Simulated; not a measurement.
Run report: AlN$_{2}$H$_{7}$SO, molecular dynamics (part 1 of 4)

The run: molecular dynamics of AlN$_{2}$H$_{7}$SO. Method and program: RKS PBE/def2-SVP.

It belongs to a series of runs on one base structure; here: dynamics from the highest image of the converged band.

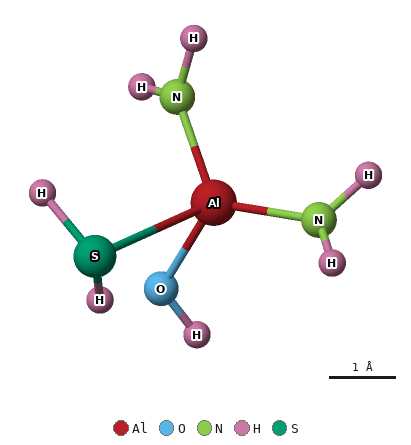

*The input geometry (ball-and-stick view, seen at a tilt). Sticks mark near contacts.*

Bond lengths as drawn: Al–N 1.79 to 1.80 Å, Al–O 1.78 Å, Al–S 2.71 Å, H–N 1.02 Å, H–O 0.97 Å and H–S 1.36 to 1.41 Å.

**Input**
```yaml
crystal:
  periodic: [false, false, false]
  atoms:
    - { symbol: Al, position_ang: [0.144196, 0.266185, 0.183104] }
    - { symbol: O, position_ang: [-0.893189, 1.259264, -0.872945] }
    - { symbol: "N", position_ang: [1.930915, 0.434377, 0.122616] }
    - { symbol: "N", position_ang: [-0.718766, -0.278659, 1.655541] }
    - { symbol: H, position_ang: [-0.968136, -0.2281, -1.845889] }
    - { symbol: S, position_ang: [-0.487115, -1.547144, -1.735289] }
    - { symbol: H, position_ang: [-0.551301, 2.108605, -1.199237] }
    - { symbol: H, position_ang: [2.507856, 0.479047, 0.966206] }
    - { symbol: H, position_ang: [2.522605, 0.21983, -0.682402] }
    - { symbol: H, position_ang: [-1.615671, 0.108843, 1.9556] }
    - { symbol: H, position_ang: [-0.35989, -0.923419, 2.361031] }
    - { symbol: H, position_ang: [-1.511405, -1.89883, -0.908438] }
basis:
  gaussian: { orbitals: def2-SVP }
hamiltonian:
  xc: pbe
md:
  timestep: 0.5
  n_steps: 200
  ensemble: nve
  temperature: 300.0
  initial_velocities: maxwell_boltzmann
  seed: 9736
```

Run on 2 threads of Intel Xeon @ 2.90GHz (Ice Lake), 16 GiB of memory available, shared host.

Launched with:
```bash
dft run input.yaml --threads 2 --pin off --max-ram 3072MiB --backend cpu --events-out ev --progress --plain --runs-dir out
```

**Log**
```
Engine: dft, x86_64-unknown-linux-gnu
Functional definition: PBE
  parameter kappa = 0.804
  parameter beta = 0.06672455060314922
  exchange = pbe_x(kappa = kappa, mu = beta*pi^2/3)
  correlation = pbe_c(beta = beta)
1291 factors; their error is unknown
mean field evaluation 1: about -22531.3966 eV, gradient 1.1e2 eV
mean field evaluation 2: about -22389.3591 eV, gradient 2.3e2 eV
mean field evaluation 4: about -22552.0712 eV, gradient 2.0e1 eV
mean field evaluation 8: about -22553.2036 eV, gradient 1.1e-1 eV
mean field evaluation 16: about -22553.1403 eV, gradient 2.4e-3 eV
mean field -22553.14034498 eV, -828.8126206106 hartree, gradient 5.4e-5 eV, S^2 0.000000; 0 other end points of the search recorded, 0 dependent functions left out
the calculation of the forces begins
reference -22553.14038667 eV, -828.8126221424 hartree; 29, 29 occupied and 84, 84 virtual orbitals, 1291 factors
md step     0: t =     0.00 fs  T =   300.0 K  F+E_penalty+E_count = -22553.14034498 eV  E_kin = 0.387780 eV  conserved = -22552.75256499 eV  (29 SCF iters)
these checks for a lower state are left out or cut short: starts, cluster_reference, orbital_swaps, neighbouring_geometries, increment
1291 factors; their error is unknown
mean field -22553.12868908 eV, -828.8121922639 hartree, gradient 2.5e-5 eV, S^2 0.000000; 0 other end points of the search recorded, 0 dependent functions left out
the calculation of the forces begins
reference -22553.12873079 eV, -828.8121937970 hartree; 29, 29 occupied and 84, 84 virtual orbitals, 1291 factors
md step     1: t =     0.50 fs  T =   291.3 K  F+E_penalty+E_count = -22553.12868908 eV  E_kin = 0.376511 eV  conserved = -22552.75217816 eV  (30 SCF iters)
[... from here on the SCF iterations and repeated set-up lines of each step are left out, up to the last step ...]
md step     2: t =     1.00 fs  T =   269.1 K  F+E_penalty+E_count = -22553.09926134 eV  E_kin = 0.347849 eV  conserved = -22552.75141270 eV  (30 SCF iters)
md step     3: t =     1.50 fs  T =   242.3 K  F+E_penalty+E_count = -22553.06374330 eV  E_kin = 0.313140 eV  conserved = -22552.75060368 eV  (31 SCF iters)
md step     4: t =     2.00 fs  T =   220.2 K  F+E_penalty+E_count = -22553.03469750 eV  E_kin = 0.284650 eV  conserved = -22552.75004781 eV  (31 SCF iters)
md step     5: t =     2.50 fs  T =   209.6 K  F+E_penalty+E_count = -22553.02086638 eV  E_kin = 0.270955 eV  conserved = -22552.74991121 eV  (31 SCF iters)
md step     6: t =     3.00 fs  T =   212.2 K  F+E_penalty+E_count = -22553.02448331 eV  E_kin = 0.274289 eV  conserved = -22552.75019431 eV  (31 SCF iters)
md step     7: t =     3.50 fs  T =   224.7 K  F+E_penalty+E_count = -22553.04117378 eV  E_kin = 0.290405 eV  conserved = -22552.75076865 eV  (30 SCF iters)
md step     8: t =     4.00 fs  T =   240.2 K  F+E_penalty+E_count = -22553.06193922 eV  E_kin = 0.310494 eV  conserved = -22552.75144518 eV  (30 SCF iters)
md step     9: t =     4.50 fs  T =   250.8 K  F+E_penalty+E_count = -22553.07620672 eV  E_kin = 0.324190 eV  conserved = -22552.75201638 eV  (30 SCF iters)
md step    10: t =     5.00 fs  T =   249.8 K  F+E_penalty+E_count = -22553.07522684 eV  E_kin = 0.322956 eV  conserved = -22552.75227085 eV  (30 SCF iters)
md step    11: t =     5.50 fs  T =   234.7 K  F+E_penalty+E_count = -22553.05543350 eV  E_kin = 0.303394 eV  conserved = -22552.75203999 eV  (30 SCF iters)
md step    12: t =     6.00 fs  T =   208.6 K  F+E_penalty+E_count = -22553.02090961 eV  E_kin = 0.269590 eV  conserved = -22552.75131968 eV  (30 SCF iters)
md step    13: t =     6.50 fs  T =   180.1 K  F+E_penalty+E_count = -22552.98314238 eV  E_kin = 0.232750 eV  conserved = -22552.75039266 eV  (30 SCF iters)
md step    14: t =     7.00 fs  T =   159.9 K  F+E_penalty+E_count = -22552.95646790 eV  E_kin = 0.206700 eV  conserved = -22552.74976742 eV  (31 SCF iters)
md step    15: t =     7.50 fs  T =   155.1 K  F+E_penalty+E_count = -22552.95037727 eV  E_kin = 0.200524 eV  conserved = -22552.74985279 eV  (30 SCF iters)
md step    16: t =     8.00 fs  T =   164.7 K  F+E_penalty+E_count = -22552.96351444 eV  E_kin = 0.212901 eV  conserved = -22552.75061304 eV  (30 SCF iters)
md step    17: t =     8.50 fs  T =   180.0 K  F+E_penalty+E_count = -22552.98425776 eV  E_kin = 0.232684 eV  conserved = -22552.75157394 eV  (30 SCF iters)
md step    18: t =     9.00 fs  T =   190.0 K  F+E_penalty+E_count = -22552.99776222 eV  E_kin = 0.245574 eV  conserved = -22552.75218773 eV  (30 SCF iters)
md step    19: t =     9.50 fs  T =   187.3 K  F+E_penalty+E_count = -22552.99423389 eV  E_kin = 0.242045 eV  conserved = -22552.75218888 eV  (31 SCF iters)
md step    20: t =    10.00 fs  T =   171.3 K  F+E_penalty+E_count = -22552.97315241 eV  E_kin = 0.221476 eV  conserved = -22552.75167604 eV  (30 SCF iters)
md step    21: t =    10.50 fs  T =   147.8 K  F+E_penalty+E_count = -22552.94200750 eV  E_kin = 0.191043 eV  conserved = -22552.75096444 eV  (30 SCF iters)
md step    22: t =    11.00 fs  T =   124.7 K  F+E_penalty+E_count = -22552.91160256 eV  E_kin = 0.161226 eV  conserved = -22552.75037631 eV  (31 SCF iters)
md step    23: t =    11.50 fs  T =   109.1 K  F+E_penalty+E_count = -22552.89108252 eV  E_kin = 0.140988 eV  conserved = -22552.75009408 eV  (31 SCF iters)
md step    24: t =    12.00 fs  T =   104.3 K  F+E_penalty+E_count = -22552.88497564 eV  E_kin = 0.134842 eV  conserved = -22552.75013343 eV  (30 SCF iters)
md step    25: t =    12.50 fs  T =   110.1 K  F+E_penalty+E_count = -22552.89276571 eV  E_kin = 0.142353 eV  conserved = -22552.75041272 eV  (30 SCF iters)
md step    26: t =    13.00 fs  T =   123.2 K  F+E_penalty+E_count = -22552.91005837 eV  E_kin = 0.159225 eV  conserved = -22552.75083371 eV  (30 SCF iters)
md step    27: t =    13.50 fs  T =   138.4 K  F+E_penalty+E_count = -22552.93016085 eV  E_kin = 0.178854 eV  conserved = -22552.75130690 eV  (30 SCF iters)
md step    28: t =    14.00 fs  T =   150.0 K  F+E_penalty+E_count = -22552.94563999 eV  E_kin = 0.193916 eV  conserved = -22552.75172448 eV  (30 SCF iters)
md step    29: t =    14.50 fs  T =   153.3 K  F+E_penalty+E_count = -22552.95015752 eV  E_kin = 0.198219 eV  conserved = -22552.75193810 eV  (30 SCF iters)
md step    30: t =    15.00 fs  T =   146.2 K  F+E_penalty+E_count = -22552.94080406 eV  E_kin = 0.189004 eV  conserved = -22552.75179970 eV  (30 SCF iters)
md step    31: t =    15.50 fs  T =   130.7 K  F+E_penalty+E_count = -22552.92023592 eV  E_kin = 0.168958 eV  conserved = -22552.75127758 eV  (30 SCF iters)
md step    32: t =    16.00 fs  T =   113.2 K  F+E_penalty+E_count = -22552.89689655 eV  E_kin = 0.146326 eV  conserved = -22552.75057017 eV  (30 SCF iters)
md step    33: t =    16.50 fs  T =   101.9 K  F+E_penalty+E_count = -22552.88179141 eV  E_kin = 0.131722 eV  conserved = -22552.75006943 eV  (30 SCF iters)
md step    34: t =    17.00 fs  T =   102.5 K  F+E_penalty+E_count = -22552.88255622 eV  E_kin = 0.132446 eV  conserved = -22552.75010973 eV  (30 SCF iters)
md step    35: t =    17.50 fs  T =   114.4 K  F+E_penalty+E_count = -22552.89855406 eV  E_kin = 0.147870 eV  conserved = -22552.75068424 eV  (30 SCF iters)
md step    36: t =    18.00 fs  T =   131.2 K  F+E_penalty+E_count = -22552.92102967 eV  E_kin = 0.169603 eV  conserved = -22552.75142687 eV  (30 SCF iters)
md step    37: t =    18.50 fs  T =   144.4 K  F+E_penalty+E_count = -22552.93852313 eV  E_kin = 0.186620 eV  conserved = -22552.75190304 eV  (30 SCF iters)
md step    38: t =    19.00 fs  T =   148.1 K  F+E_penalty+E_count = -22552.94337314 eV  E_kin = 0.191454 eV  conserved = -22552.75191877 eV  (30 SCF iters)
md step    39: t =    19.50 fs  T =   141.7 K  F+E_penalty+E_count = -22552.93479851 eV  E_kin = 0.183218 eV  conserved = -22552.75158064 eV  (30 SCF iters)
md step    40: t =    20.00 fs  T =   128.7 K  F+E_penalty+E_count = -22552.91753487 eV  E_kin = 0.166406 eV  conserved = -22552.75112846 eV  (31 SCF iters)
md step    41: t =    20.50 fs  T =   114.2 K  F+E_penalty+E_count = -22552.89833298 eV  E_kin = 0.147586 eV  conserved = -22552.75074728 eV  (29 SCF iters)
md step    42: t =    21.00 fs  T =   102.6 K  F+E_penalty+E_count = -22552.88307958 eV  E_kin = 0.132574 eV  conserved = -22552.75050574 eV  (30 SCF iters)
md step    43: t =    21.50 fs  T =    96.8 K  F+E_penalty+E_count = -22552.87557190 eV  E_kin = 0.125165 eV  conserved = -22552.75040706 eV  (30 SCF iters)
md step    44: t =    22.00 fs  T =    98.2 K  F+E_penalty+E_count = -22552.87732658 eV  E_kin = 0.126874 eV  conserved = -22552.75045281 eV  (30 SCF iters)
md step    45: t =    22.50 fs  T =   105.9 K  F+E_penalty+E_count = -22552.88753130 eV  E_kin = 0.136877 eV  conserved = -22552.75065392 eV  (30 SCF iters)
md step    46: t =    23.00 fs  T =   117.6 K  F+E_penalty+E_count = -22552.90295343 eV  E_kin = 0.151958 eV  conserved = -22552.75099581 eV  (31 SCF iters)
md step    47: t =    23.50 fs  T =   129.1 K  F+E_penalty+E_count = -22552.91828756 eV  E_kin = 0.166890 eV  conserved = -22552.75139797 eV  (30 SCF iters)
md step    48: t =    24.00 fs  T =   136.0 K  F+E_penalty+E_count = -22552.92750028 eV  E_kin = 0.175792 eV  conserved = -22552.75170850 eV  (30 SCF iters)
md step    49: t =    24.50 fs  T =   134.9 K  F+E_penalty+E_count = -22552.92619321 eV  E_kin = 0.174435 eV  conserved = -22552.75175859 eV  (30 SCF iters)
md step    50: t =    25.00 fs  T =   125.8 K  F+E_penalty+E_count = -22552.91410250 eV  E_kin = 0.162633 eV  conserved = -22552.75146995 eV  (30 SCF iters)
md step    51: t =    25.50 fs  T =   112.3 K  F+E_penalty+E_count = -22552.89611931 eV  E_kin = 0.145167 eV  conserved = -22552.75095187 eV  (30 SCF iters)
md step    52: t =    26.00 fs  T =   100.6 K  F+E_penalty+E_count = -22552.88048904 eV  E_kin = 0.130009 eV  conserved = -22552.75047988 eV  (30 SCF iters)
md step    53: t =    26.50 fs  T =    96.1 K  F+E_penalty+E_count = -22552.87459487 eV  E_kin = 0.124267 eV  conserved = -22552.75032818 eV  (30 SCF iters)
md step    54: t =    27.00 fs  T =   100.8 K  F+E_penalty+E_count = -22552.88085593 eV  E_kin = 0.130288 eV  conserved = -22552.75056808 eV  (30 SCF iters)
md step    55: t =    27.50 fs  T =   111.9 K  F+E_penalty+E_count = -22552.89564460 eV  E_kin = 0.144620 eV  conserved = -22552.75102483 eV  (30 SCF iters)
md step    56: t =    28.00 fs  T =   124.1 K  F+E_penalty+E_count = -22552.91184183 eV  E_kin = 0.160407 eV  conserved = -22552.75143456 eV  (30 SCF iters)
md step    57: t =    28.50 fs  T =   132.4 K  F+E_penalty+E_count = -22552.92280121 eV  E_kin = 0.171169 eV  conserved = -22552.75163228 eV  (30 SCF iters)
md step    58: t =    29.00 fs  T =   134.1 K  F+E_penalty+E_count = -22552.92498583 eV  E_kin = 0.173385 eV  conserved = -22552.75160115 eV  (30 SCF iters)
md step    59: t =    29.50 fs  T =   129.2 K  F+E_penalty+E_count = -22552.91844476 eV  E_kin = 0.167045 eV  conserved = -22552.75139936 eV  (30 SCF iters)
md step    60: t =    30.00 fs  T =   119.9 K  F+E_penalty+E_count = -22552.90604035 eV  E_kin = 0.154944 eV  conserved = -22552.75109676 eV  (31 SCF iters)
md step    61: t =    30.50 fs  T =   109.5 K  F+E_penalty+E_count = -22552.89235330 eV  E_kin = 0.141585 eV  conserved = -22552.75076810 eV  (29 SCF iters)
md step    62: t =    31.00 fs  T =   102.1 K  F+E_penalty+E_count = -22552.88244779 eV  E_kin = 0.131945 eV  conserved = -22552.75050252 eV  (31 SCF iters)
md step    63: t =    31.50 fs  T =   100.6 K  F+E_penalty+E_count = -22552.88042791 eV  E_kin = 0.130038 eV  conserved = -22552.75039027 eV  (31 SCF iters)
md step    64: t =    32.00 fs  T =   106.4 K  F+E_penalty+E_count = -22552.88801560 eV  E_kin = 0.137527 eV  conserved = -22552.75048903 eV  (31 SCF iters)
md step    65: t =    32.50 fs  T =   118.3 K  F+E_penalty+E_count = -22552.90367126 eV  E_kin = 0.152881 eV  conserved = -22552.75079030 eV  (31 SCF iters)
md step    66: t =    33.00 fs  T =   132.7 K  F+E_penalty+E_count = -22552.92277171 eV  E_kin = 0.171569 eV  conserved = -22552.75120318 eV  (31 SCF iters)
md step    67: t =    33.50 fs  T =   145.1 K  F+E_penalty+E_count = -22552.93907098 eV  E_kin = 0.187500 eV  conserved = -22552.75157077 eV  (30 SCF iters)
md step    68: t =    34.00 fs  T =   151.2 K  F+E_penalty+E_count = -22552.94714825 eV  E_kin = 0.195421 eV  conserved = -22552.75172741 eV  (30 SCF iters)
md step    69: t =    34.50 fs  T =   149.6 K  F+E_penalty+E_count = -22552.94492449 eV  E_kin = 0.193342 eV  conserved = -22552.75158298 eV  (30 SCF iters)
md step    70: t =    35.00 fs  T =   142.2 K  F+E_penalty+E_count = -22552.93496833 eV  E_kin = 0.183783 eV  conserved = -22552.75118542 eV  (30 SCF iters)
md step    71: t =    35.50 fs  T =   133.8 K  F+E_penalty+E_count = -22552.92367632 eV  E_kin = 0.172963 eV  conserved = -22552.75071366 eV  (30 SCF iters)
md step    72: t =    36.00 fs  T =   130.0 K  F+E_penalty+E_count = -22552.91846575 eV  E_kin = 0.168068 eV  conserved = -22552.75039796 eV  (30 SCF iters)
md step    73: t =    36.50 fs  T =   134.5 K  F+E_penalty+E_count = -22552.92420998 eV  E_kin = 0.173802 eV  conserved = -22552.75040776 eV  (30 SCF iters)
md step    74: t =    37.00 fs  T =   146.9 K  F+E_penalty+E_count = -22552.94066877 eV  E_kin = 0.189917 eV  conserved = -22552.75075174 eV  (31 SCF iters)
md step    75: t =    37.50 fs  T =   163.3 K  F+E_penalty+E_count = -22552.96239296 eV  E_kin = 0.211132 eV  conserved = -22552.75126131 eV  (30 SCF iters)
md step    76: t =    38.00 fs  T =   177.6 K  F+E_penalty+E_count = -22552.98131382 eV  E_kin = 0.229627 eV  conserved = -22552.75168665 eV  (30 SCF iters)
md step    77: t =    38.50 fs  T =   184.7 K  F+E_penalty+E_count = -22552.99058225 eV  E_kin = 0.238745 eV  conserved = -22552.75183734 eV  (30 SCF iters)
md step    78: t =    39.00 fs  T =   182.5 K  F+E_penalty+E_count = -22552.98755908 eV  E_kin = 0.235893 eV  conserved = -22552.75166582 eV  (30 SCF iters)
md step    79: t =    39.50 fs  T =   172.8 K  F+E_penalty+E_count = -22552.97464913 eV  E_kin = 0.223388 eV  conserved = -22552.75126143 eV  (31 SCF iters)
md step    80: t =    40.00 fs  T =   160.3 K  F+E_penalty+E_count = -22552.95799719 eV  E_kin = 0.207210 eV  conserved = -22552.75078741 eV  (31 SCF iters)
md step    81: t =    40.50 fs  T =   150.5 K  F+E_penalty+E_count = -22552.94494902 eV  E_kin = 0.194534 eV  conserved = -22552.75041499 eV  (31 SCF iters)
md step    82: t =    41.00 fs  T =   147.8 K  F+E_penalty+E_count = -22552.94134609 eV  E_kin = 0.191076 eV  conserved = -22552.75027027 eV  (30 SCF iters)
md step    83: t =    41.50 fs  T =   154.0 K  F+E_penalty+E_count = -22552.94950633 eV  E_kin = 0.199103 eV  conserved = -22552.75040371 eV  (30 SCF iters)
md step    84: t =    42.00 fs  T =   167.6 K  F+E_penalty+E_count = -22552.96741526 eV  E_kin = 0.216639 eV  conserved = -22552.75077596 eV  (30 SCF iters)
md step    85: t =    42.50 fs  T =   184.2 K  F+E_penalty+E_count = -22552.98936811 eV  E_kin = 0.238108 eV  conserved = -22552.75126044 eV  (30 SCF iters)
md step    86: t =    43.00 fs  T =   198.3 K  F+E_penalty+E_count = -22553.00798323 eV  E_kin = 0.256308 eV  conserved = -22552.75167552 eV  (30 SCF iters)
md step    87: t =    43.50 fs  T =   205.2 K  F+E_penalty+E_count = -22553.01704062 eV  E_kin = 0.265191 eV  conserved = -22552.75184989 eV  (30 SCF iters)
md step    88: t =    44.00 fs  T =   203.0 K  F+E_penalty+E_count = -22553.01411316 eV  E_kin = 0.262415 eV  conserved = -22552.75169858 eV  (30 SCF iters)
md step    89: t =    44.50 fs  T =   193.8 K  F+E_penalty+E_count = -22553.00181989 eV  E_kin = 0.250549 eV  conserved = -22552.75127089 eV  (30 SCF iters)
md step    90: t =    45.00 fs  T =   182.8 K  F+E_penalty+E_count = -22552.98697605 eV  E_kin = 0.236229 eV  conserved = -22552.75074747 eV  (31 SCF iters)
md step    91: t =    45.50 fs  T =   175.9 K  F+E_penalty+E_count = -22552.97771250 eV  E_kin = 0.227327 eV  conserved = -22552.75038515 eV  (31 SCF iters)
md step    92: t =    46.00 fs  T =   177.2 K  F+E_penalty+E_count = -22552.97950500 eV  E_kin = 0.229109 eV  conserved = -22552.75039591 eV  (31 SCF iters)
md step    93: t =    46.50 fs  T =   186.6 K  F+E_penalty+E_count = -22552.99202223 eV  E_kin = 0.241229 eV  conserved = -22552.75079354 eV  (30 SCF iters)
md step    94: t =    47.00 fs  T =   199.3 K  F+E_penalty+E_count = -22553.00900716 eV  E_kin = 0.257655 eV  conserved = -22552.75135185 eV  (31 SCF iters)
md step    95: t =    47.50 fs  T =   208.8 K  F+E_penalty+E_count = -22553.02170470 eV  E_kin = 0.269947 eV  conserved = -22552.75175774 eV  (29 SCF iters)
md step    96: t =    48.00 fs  T =   210.3 K  F+E_penalty+E_count = -22553.02360539 eV  E_kin = 0.271786 eV  conserved = -22552.75181936 eV  (30 SCF iters)
md step    97: t =    48.50 fs  T =   202.6 K  F+E_penalty+E_count = -22553.01345545 eV  E_kin = 0.261908 eV  conserved = -22552.75154762 eV  (29 SCF iters)
md step    98: t =    49.00 fs  T =   188.9 K  F+E_penalty+E_count = -22552.99523251 eV  E_kin = 0.244138 eV  conserved = -22552.75109439 eV  (29 SCF iters)
md step    99: t =    49.50 fs  T =   174.2 K  F+E_penalty+E_count = -22552.97588350 eV  E_kin = 0.225234 eV  conserved = -22552.75064983 eV  (29 SCF iters)
md step   100: t =    50.00 fs  T =   164.0 K  F+E_penalty+E_count = -22552.96235459 eV  E_kin = 0.211984 eV  conserved = -22552.75037022 eV  (29 SCF iters)
md step   101: t =    50.50 fs  T =   161.5 K  F+E_penalty+E_count = -22552.95908523 eV  E_kin = 0.208742 eV  conserved = -22552.75034334 eV  (30 SCF iters)
md step   102: t =    51.00 fs  T =   167.1 K  F+E_penalty+E_count = -22552.96658114 eV  E_kin = 0.216007 eV  conserved = -22552.75057416 eV  (30 SCF iters)
md step   103: t =    51.50 fs  T =   178.2 K  F+E_penalty+E_count = -22552.98133192 eV  E_kin = 0.230350 eV  conserved = -22552.75098185 eV  (31 SCF iters)
md step   104: t =    52.00 fs  T =   190.1 K  F+E_penalty+E_count = -22552.99710850 eV  E_kin = 0.245693 eV  conserved = -22552.75141569 eV  (30 SCF iters)
md step   105: t =    52.50 fs  T =   197.8 K  F+E_penalty+E_count = -22553.00734540 eV  E_kin = 0.255644 eV  conserved = -22552.75170179 eV  (30 SCF iters)
md step   106: t =    53.00 fs  T =   198.1 K  F+E_penalty+E_count = -22553.00784032 eV  E_kin = 0.256125 eV  conserved = -22552.75171534 eV  (29 SCF iters)
```

Run time: the PBE/def2-SVP dynamics run behind this (12 atoms in its input) took 5.6 min (wall time) on 2 threads of Intel Xeon Platinum 8375C (Ice Lake). The machine was shared with other jobs. The program was a development build.
